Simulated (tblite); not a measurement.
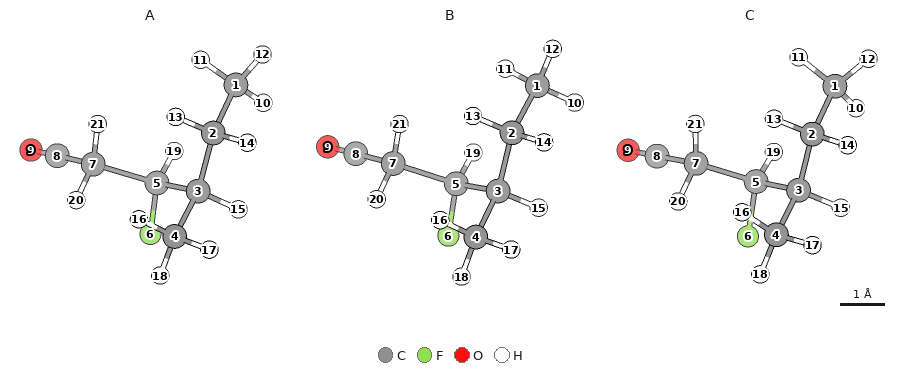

3 geometries from one relaxation of C$_{7}$H$_{12}$FO (charge +1), in shuffled order. Style: ball-and-stick. Shown at a tilt.

Computed with tblite 0.8.0, GFN2-xTB geometry optimisation, gas phase. 

> Order the frames from highest to lowest energy.

C, A, B. They are steps 0, 23, 80, at +13.1 kcal/mol, +0.64 kcal/mol relative to the last. The energy falls by 13.1 kcal/mol in 80 geometry steps. The largest moves after the best rigid fit, 0.53 Å, are those of H10 and H11. Largest moves by element: H 0.53 Å, C 0.16 Å, O 0.16 Å, F 0.05 Å. Among the contacts that change: C7–C8 1.481 → 1.373 Å, C5–C7 1.498 → 1.592 Å, C5–F6 1.407 → 1.358 Å, C1–H12 1.129 → 1.086 Å. Among the angles between lasting bonds that change: C5–C7–H21 114.5° → 107.5°, C5–C3–H15 109.6° → 103.8°, C3–C4–H16 107.4° → 111.8°. Groups turn about C1–C2 by about 25°.

Timing: the GFN2-xTB geometry optimisation behind this (21 atoms in its input) took 0.88 s of wall time on one thread of Arm Neoverse N1, with a peak memory of 0.18 GiB. The host was shared, so the time is rough.
